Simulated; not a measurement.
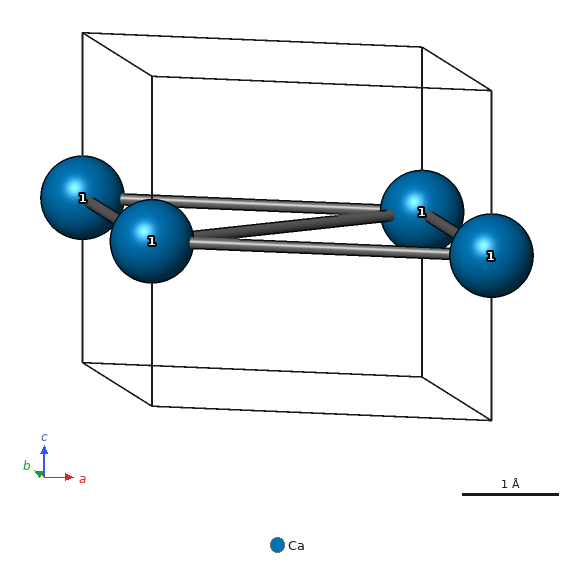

*The structure as given in the input (ball-and-stick view of the cell of the calculation, seen slightly off an axis; atoms are numbered from 1 in the order of the input). An atom can appear more than once, as a periodic image.*

**Geometry relaxation, with input and output: Ca**

System: Ca (1 atom in the cell).
Method: DFT PBE, scalar-relativistic, plane waves, PAW, no spin polarisation.

The structure was made by a generator, so it may or may not be a known phase. Figures and captions count atoms from 1; the log counts them from 0 in places.

**Input**
```yaml
crystal:
  lattice:
    - [3.7391849553, 0.0, 0.0]
    - [-1.8695924776, 3.2382291607, 0.0]
    - [0.0, 0.0, 3.4656508835]
  atoms:
    - { symbol: Ca, position: [0.0, 0.0, 0.5] }
basis:
  ecutwfc: 420
kpoints:
  mp_grid: { grid: [18, 18, 16] }
hamiltonian:
  xc: pbe
scf:
  occupations: { method: gaussian, width: 0.1 }
output:
  forces: true
  stress: true
  eigenvalues: true
  write_density: true
  write_potential: true
  elf: true
  volumetric_format: npy
relax:
  adjacent_minimum: "off"
  f_tol: 0.01
  max_steps: 80
  cell: { stress_tol: 0.05 }
```

Launched with:
```bash
dft run input.yaml --threads 1 --pin off --max-ram 2560MiB --backend cpu --events-out ev --progress --plain --runs-dir out
```

**Output**
```
Engine: dft, x86_64-unknown-linux-gnu
Pseudopotentials: kind: paw
Pseudopotential: Ca, paw, valence charge 10, recommended cutoff 420 eV (normal), Ca.paw
Functional definition: PBE
  parameter kappa = 0.804
  parameter beta = 0.06672455060314922
  exchange = pbe_x(kappa = kappa, mu = beta*pi^2/3)
  correlation = pbe_c(beta = beta)
Crystal: 1 atoms, lattice volume = 41.963 Å³
Basis set: ecut = 420 eV, 851 PW (Γ), exchange–correlation on 50×50×48 points (8 copies of the dense FFT grid, shifted against one another)
Bands: 9, of which v1, the nominal top of the filled ones, is band 5 counted from 1 (4 counted from 0)
Symmetry: 24 space group operations
Space group: P6/mmm (ITA 191), of the structure as read, at distance tolerance 3.5e-5 Å
k-points: 333 of 5184
Non-local potential: Ca, projectors of the file, l = 0: 3, l = 1: 2, l = 2: 2
PAW form: soft (Blöchl's): semilocal exchange-correlation on the pseudo side does not see the compensation charge
PAW one-centre angular grid: Ca, 110 points (default); XC on 64 Gauss nodes
Initial density: superposition of atomic densities (neutral atoms: chi_scale 0, normalization atom), corrected by the library's trained network
Initial wavefunctions: pseudopotential atomic-orbital guess
Functional: x = pbe(κ = 0.804, μ = 0.2195149727645171), c = pbe(β = 0.06672455060314922)
SCF iter   1: F=—  HF=-1816.632725 eV  |F-HF|=—  |Δ(HF+E_count)|=         —  Δρ=1.64e-3  dr2=1.82e-3  ethr=1.77e-3  ⟨swp⟩=5.9  Hψ=24526  notcnv=0
preconditioner: auto → none  [metal: Δε(μ)=0.005 eV  Ē_g=3.378 eV  σ=0.100 eV  W_gap=0.03  n_scr=8 (ndim 8)  ℏωp=8.1 eV  f_vac=0.000  D(μ)=1.33/eV (n_scr^D=8)  sad-step TF]
SCF iter   2: F=—  HF=-1816.632821 eV  |F-HF|=—  |Δ(HF+E_count)|=   9.66e-5  Δρ=1.12e-3  dr2=9.85e-4  ethr=1.82e-5  ⟨swp⟩=1.5  Hψ=6154  notcnv=0
SCF iter   3: F=—  HF=-1816.632773 eV  |F-HF|=—  |Δ(HF+E_count)|=   4.77e-5  Δρ=3.40e-4  dr2=1.01e-4  ethr=9.85e-6  ⟨swp⟩=1.2  Hψ=3092  notcnv=0
SCF iter   4: F=—  HF=-1816.632754 eV  |F-HF|=—  |Δ(HF+E_count)|=   1.96e-5  Δρ=1.50e-4  dr2=1.74e-5  ethr=1.01e-6  ⟨swp⟩=2.5  Hψ=4256  notcnv=0
SCF iter   5: F=—  HF=-1816.632747 eV  |F-HF|=—  |Δ(HF+E_count)|=   6.70e-6  Δρ=6.87e-5  dr2=3.91e-6  ethr=1.74e-7  ⟨swp⟩=2.3  Hψ=4450  notcnv=0
SCF iter   6: F=—  HF=-1816.632746 eV  |F-HF|=—  |Δ(HF+E_count)|=   9.14e-7  Δρ=2.31e-5  dr2=4.90e-7  ethr=3.91e-8  ⟨swp⟩=1.0  Hψ=2994  notcnv=0
SCF iter   7: F=-1816.632746 eV  HF=-1816.632746 eV  |F-HF|=1.97e-9  |Δ(HF+E_count)|=   1.29e-7  Δρ=2.80e-6  dr2=6.63e-9  ethr=1.00e-9  ⟨swp⟩=7.0  Hψ=13605  notcnv=0
SCF 1 converged in 7 iterations: F = -1816.632746 eV  dr2 = 6.63e-9
  greatest PAW one-centre occupation: 0.996 electrons in one spin orbital (limit 2), on the Ca atom at site 0 (counted from 0), in its partial waves of l = 0
relax step   1: F+E_penalty+E_count = -1816.63274605 eV  Δ(F+E_penalty+E_count) = +0.000e0 eV  max|allowed force component| = 0.000e0 eV/Å  Δτ_max = 0.0000 Å  P = +0.246 GPa  Ω = 41.963 Å³  (7 SCF iters, dr2 threshold 1.00e-7 eV, accepted)
Crystal: 1 atoms, lattice volume = 42.259 Å³
Initial density: handed on by an earlier stage of this run
Initial wavefunctions: those handed on with the density
iter 1 solved again at ethr=1.66e-7 eV; its pass at ethr=3.10e-3 eV (dr2=1.66e-5 eV) is discarded
SCF iter   1: F=—  HF=-1816.633211 eV  |F-HF|=—  |Δ(HF+E_count)|=         —  Δρ=1.75e-4  dr2=1.99e-5  ethr=1.66e-7  ⟨swp⟩=3.0  Hψ=27193  notcnv=0
preconditioner: auto → none  [metal: Δε(μ)=0.018 eV  Ē_g=3.351 eV  σ=0.100 eV  W_gap=0.10  n_scr=8 (ndim 8)  ℏωp=8.1 eV  f_vac=0.000  D(μ)=1.36/eV (n_scr^D=8)]
SCF iter   2: F=—  HF=-1816.633204 eV  |F-HF|=—  |Δ(HF+E_count)|=   6.91e-6  Δρ=7.69e-5  dr2=2.68e-6  ethr=1.66e-7  ⟨swp⟩=1.1  Hψ=3020  notcnv=0
SCF iter   3: F=-1816.633204 eV  HF=-1816.633204 eV  |F-HF|=6.88e-8  |Δ(HF+E_count)|=   7.87e-7  Δρ=1.49e-5  dr2=7.65e-8  ethr=1.00e-9  ⟨swp⟩=6.2  Hψ=15760  notcnv=0
SCF 2 converged in 3 iterations: F = -1816.633204 eV  dr2 = 7.65e-8
relax step   2: F+E_penalty+E_count = -1816.63320447 eV  Δ(F+E_penalty+E_count) = -4.584e-4 eV  max|allowed force component| = 0.000e0 eV/Å  Δτ_max = 0.0000 Å  P = +0.159 GPa  Ω = 42.259 Å³  energy of the carried Pulay correction = -1.134e-5 eV  (3 SCF iters, dr2 threshold 1.00e-7 eV, accepted)
Crystal: 1 atoms, lattice volume = 42.792 Å³
iter 1 solved again at ethr=4.01e-7 eV; its pass at ethr=3.10e-3 eV (dr2=4.01e-5 eV) is discarded
SCF iter   1: F=—  HF=-1816.633486 eV  |F-HF|=—  |Δ(HF+E_count)|=         —  Δρ=2.70e-4  dr2=4.39e-5  ethr=4.01e-7  ⟨swp⟩=3.5  Hψ=27480  notcnv=0
preconditioner: auto → none  [metal: Δε(μ)=0.009 eV  Ē_g=3.326 eV  σ=0.100 eV  W_gap=0.05  n_scr=8 (ndim 8)  ℏωp=8.0 eV  f_vac=0.000  D(μ)=1.38/eV (n_scr^D=8)]
SCF iter   2: F=—  HF=-1816.633479 eV  |F-HF|=—  |Δ(HF+E_count)|=   6.27e-6  Δρ=1.28e-4  dr2=6.92e-6  ethr=4.01e-7  ⟨swp⟩=1.1  Hψ=3028  notcnv=0
SCF iter   3: F=—  HF=-1816.633482 eV  |F-HF|=—  |Δ(HF+E_count)|=   2.93e-6  Δρ=2.36e-5  dr2=2.18e-7  ethr=6.92e-8  ⟨swp⟩=1.9  Hψ=3324  notcnv=0
SCF iter   4: F=-1816.633482 eV  HF=-1816.633482 eV  |F-HF|=3.87e-9  |Δ(HF+E_count)|=   1.91e-7  Δρ=6.20e-6  dr2=1.46e-8  ethr=1.00e-9  ⟨swp⟩=8.6  Hψ=21249  notcnv=0
SCF 3 converged in 4 iterations: F = -1816.633482 eV  dr2 = 1.46e-8
relax step   3: F+E_penalty+E_count = -1816.63348245 eV  Δ(F+E_penalty+E_count) = -2.780e-4 eV  max|allowed force component| = 0.000e0 eV/Å  Δτ_max = 0.0000 Å  P = -0.001 GPa  Ω = 42.792 Å³  energy of the carried Pulay correction = -3.159e-5 eV  (4 SCF iters, dr2 threshold 1.00e-7 eV, accepted)
Basis set: ecut = 420 eV, 851 PW (Γ), exchange–correlation on 54×54×48 points (8 copies of the dense FFT grid, shifted against one another)
Initial wavefunctions: pseudopotential atomic-orbital guess (no wavefunctions were taken with the density)
iter 1 solved again at ethr=2.55e-7 eV; its pass at ethr=3.10e-3 eV (dr2=2.55e-5 eV) is discarded
SCF iter   1: F=—  HF=-1816.633525 eV  |F-HF|=—  |Δ(HF+E_count)|=         —  Δρ=2.21e-5  dr2=3.42e-8  ethr=2.55e-7  ⟨swp⟩=2.8  Hψ=32669  notcnv=0
preconditioner: auto → none  [metal: Δε(μ)=0.010 eV  Ē_g=3.325 eV  σ=0.100 eV  W_gap=0.06  n_scr=8 (ndim 8)  ℏωp=8.0 eV  f_vac=0.000  D(μ)=1.38/eV (n_scr^D=8)]
SCF iter   2: F=—  HF=-1816.633514 eV  |F-HF|=—  |Δ(HF+E_count)|=   1.09e-5  Δρ=1.03e-5  dr2=6.58e-9  ethr=3.42e-10  ⟨swp⟩=2.1  Hψ=4522  notcnv=0
SCF iter   3: F=—  HF=-1816.633514 eV  |F-HF|=—  |Δ(HF+E_count)|=   2.21e-8  Δρ=1.51e-6  dr2=2.74e-10  ethr=6.58e-11  ⟨swp⟩=2.0  Hψ=4599  notcnv=0
SCF iter   4: F=-1816.633514 eV  HF=-1816.633514 eV  |F-HF|=2.27e-12  |Δ(HF+E_count)|=  3.55e-10  Δρ=2.01e-7  dr2=7.22e-12  ethr=1.00e-12  ⟨swp⟩=3.9  Hψ=12657  notcnv=0
SCF 4 converged in 4 iterations: F = -1816.633514 eV  dr2 = 7.22e-12
relax step   4: F+E_penalty+E_count = -1816.63351418 eV  Δ(F+E_penalty+E_count) = -3.173e-5 eV  max|allowed force component| = 0.000e0 eV/Å  Δτ_max = 0.0000 Å  P = -0.001 GPa  Ω = 42.792 Å³  stress off target by 1.71e-2 GPa  SCF on the basis re-selected at this cell (its energy is not comparable with the rows above)  (4 SCF iters)
```

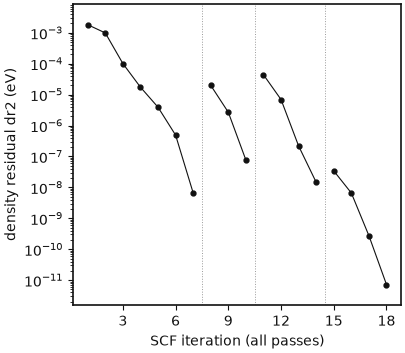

*Convergence of the self-consistent field: density residual dr2 against the SCF iteration. The dotted lines part the SCF passes of the relaxation: geometry steps, rejected trials and re-solves on a re-selected basis.*

The passes take 7, 3, 4 and 4 iterations.

```
basis re-selected at this cell: Δ(F+E_penalty+E_count) = -3.173e-5 eV, ΔP = +0.000 GPa vs the last step (what re-selecting the basis moved, of the pressure what is left beyond the Pulay correction that the steps carried, after the strain that the cell walked since its last selection, with what the two solves' SCF thresholds leave and, on support functions, any second-order correction that the steps lacked; it is no measure of the basis error at this ecutwfc). The dense FFT grid was sized anew with the basis: this SCF ran on 27×27×24 points, the steps before it on 25×25×24, so part of this shift can come from that change (see relax.cell in the input reference). This SCF's stress stands 1.71e-2 GPa from its target on what of the cell is left free (relax.cell.stress_tol is 5.00e-2 GPa) and its largest allowed force component is 0.00e0 eV/Å (relax.f_tol is 1.00e-2 eV/Å): within both
SCF converged after 4 iterations
Free energy (F): -1816.633514 eV
Harris-Foulkes:  -1816.633514 eV  (|F-HF|=2.27e-12)
Internal energy: -1816.626611 eV  (E = F + TS)
E sigma→0 (E₀):  -1816.630063 eV
Entropy (-TS):   -0.006903 eV (-6.903 meV/atom)
Fermi energy:    4.773633 eV
--- Per-component energies (eV) ---
  E_band       = -177.545185
  E_kinetic    = 275.658376
  E_local      = -862.955268  (includes V_loc(G=0)·N_el)
  E_nonlocal   = 63.717714
  E_hartree    = 289.935804
  E_xc         = -135.872579
  E_vxc        = -169.356753  (∫ρ·V_xc dr)
  E_paw        = -858.259993  (= ΣΔE_a)
  E_vpaw       = -64.480845  (= ΣTr[D̂ρ^β])
  E_aug_tail   = -0.000006  (compensation charges beyond the density's cutoff)
  E_ewald      = -588.850660
  E_smearing   = -0.006903  (= −TS)
  E_closure    = 0.000000  (closes the sum)
  Σ components = -1816.633514   (vs F -1816.633514, Δ=0.00e0)
--- Forces (eV/Å), atoms counted from 1 ---
  atom   1  Ca     0.00000000    -0.00000000     0.00000000
  max |Σ_I F_I| component: 8.22e-32 eV/Å
--- Stress (GPa, compression-positive) ---
       -0.009520       0.000000       0.000000
       -0.000000      -0.009520      -0.000000
        0.000000      -0.000000       0.017142
  P = ⅓ Tr σ = -0.0006 GPa (-0.006 kbar)
--- Band table (eV; the first three rows and the last of 333) ---
  k-point 0: bands = ["-37.3526", "-18.2600", "-18.2600", "-18.2411", "0.8819", "5.7231", "7.0750", "7.0750", "8.9394"]
  k-point 1: bands = ["-37.3519", "-18.2593", "-18.2593", "-18.2493", "0.9369", "5.7387", "7.0881", "7.0881", "8.8836"]
  k-point 2: bands = ["-37.3499", "-18.2728", "-18.2573", "-18.2573", "1.0998", "5.7724", "7.1261", "7.1261", "8.7321"]
  k-point 332: bands = ["-37.3173", "-18.4240", "-18.3461", "-18.3461", "5.4578", "5.4578", "6.5072", "6.5072", "9.0191"]
--- Relaxed structure (3 steps of the walk, 3 accepted, 1 SCFs on fresh bases) ---
  F+E_penalty+E_count = -1816.63351418 eV   max|allowed force component| = 0.000e0 eV/Å   (the final SCF, on the basis selected at the relaxed cell)
  cell:  # Å, volume = 42.7922 Å³
    - [3.756525575351776, -2.9001331638030698e-11, 0.0]
    - [-1.8782627876507718, 3.2532465782350926, 0.0]
    - [0.0, 0.0, 3.501554541468126]
  atoms:
    - { symbol: Ca, position: [0.0, 0.0, 0.5000000000000001] }
```

**Trajectory as extended XYZ (Å, eV, eV/Å), 4 frames, from step=1 to step=4**
```
1
Lattice="3.7392 0.0000 0.0000 -1.8696 3.2382 0.0000 0.0000 0.0000 3.4657" Properties=species:S:1:pos:R:3:forces:R:3 step=1 energy=-1816.63275 pressure_GPa=0.25
Ca    0.0000    0.0000    1.7328    0.0000   0.0000   0.0000
1
Lattice="3.7444 0.0000 0.0000 -1.8722 3.2427 0.0000 0.0000 0.0000 3.4804" Properties=species:S:1:pos:R:3:forces:R:3 step=2 energy=-1816.63320 pressure_GPa=0.16
Ca    0.0000    0.0000    1.7402    0.0000   0.0000   0.0000
1
Lattice="3.7565 0.0000 0.0000 -1.8783 3.2532 0.0000 0.0000 0.0000 3.5016" Properties=species:S:1:pos:R:3:forces:R:3 step=3 energy=-1816.63348 pressure_GPa=-0.00
Ca    0.0000    0.0000    1.7508    0.0000   0.0000   0.0000
1
Lattice="3.7565 0.0000 0.0000 -1.8783 3.2532 0.0000 0.0000 0.0000 3.5016" Properties=species:S:1:pos:R:3:forces:R:3 step=4 energy=-1816.63351 pressure_GPa=-0.00
Ca    0.0000    0.0000    1.7508    0.0000   0.0000   0.0000
```

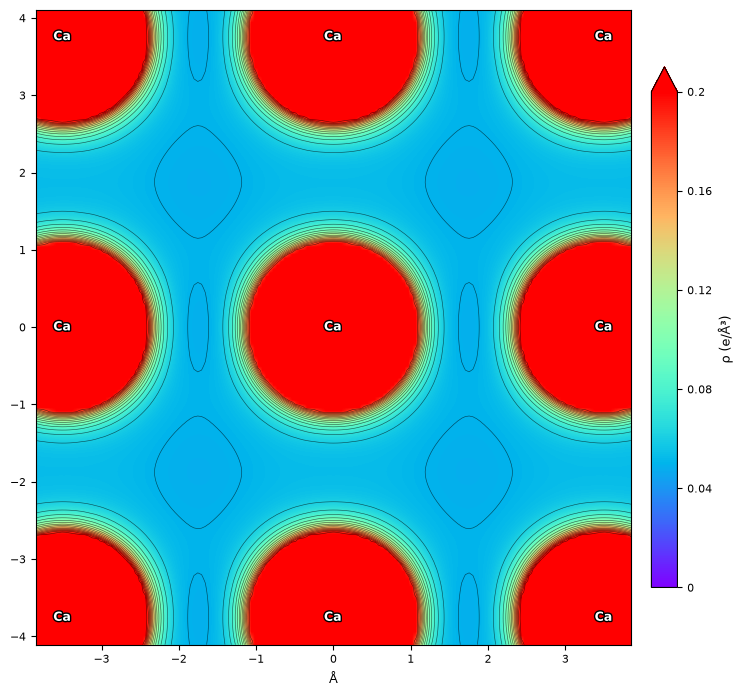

*Valence pseudo-density on the (11̄0) plane of the conventional cell.*

The section cuts through Ca sites. Ca–Ca (3.50 Å): ρ is about 0.05 e/Å³ halfway. Ca–Ca (3.76 Å): ρ is about 0.05 e/Å³ halfway. Away from the nuclei the density in this plane falls to 0.05 e/Å³ at its lowest. The fields are those of the smooth PAW valence density.

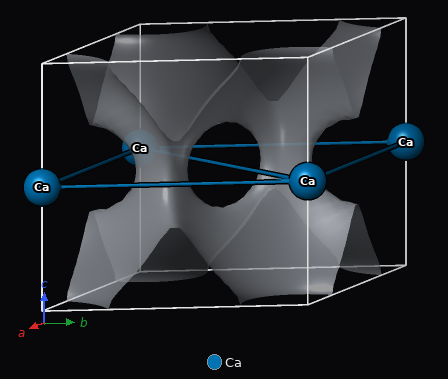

*Isosurface of the electron localisation function at 0.4 (grey), seen slightly off an axis. Only the valence region is drawn (cores and ρ < 0.01 e/Å³ removed). Sticks mark near contacts. The outline is the cell set on symmetry axes.*

Values along the shortest contacts: Ca–Ca (3.50 Å): the ELF is about 0.10 at the midpoint; no shared electron pair. Ca–Ca (3.76 Å): the ELF is about 0.25 at the midpoint (no shared electron pair).

**Key numbers**

- outcome: converged
- space group (tolerance 0.01 Å): P6/mmm (191)
- electrons treated: 10
- free energy: −1816.6335 eV
- Fermi energy: 4.774 eV
- gap on the k-point mesh: none (metallic)
- pressure: 0.00 GPa
- final volume: 42.79 Å³
- largest force (length of the vector) at the end: under 0.001 eV/Å
- final cell: a = 3.757 Å, b = 3.757 Å, c = 3.502 Å, α = 90.00°, β = 90.00°, γ = 120.00°
- hardware: 1 thread of Intel Xeon @ 2.50GHz (Skylake/Cascade Lake), 189 GiB of memory available, shared host
- wall time: 57 s
- peak memory: 0.45 GiB
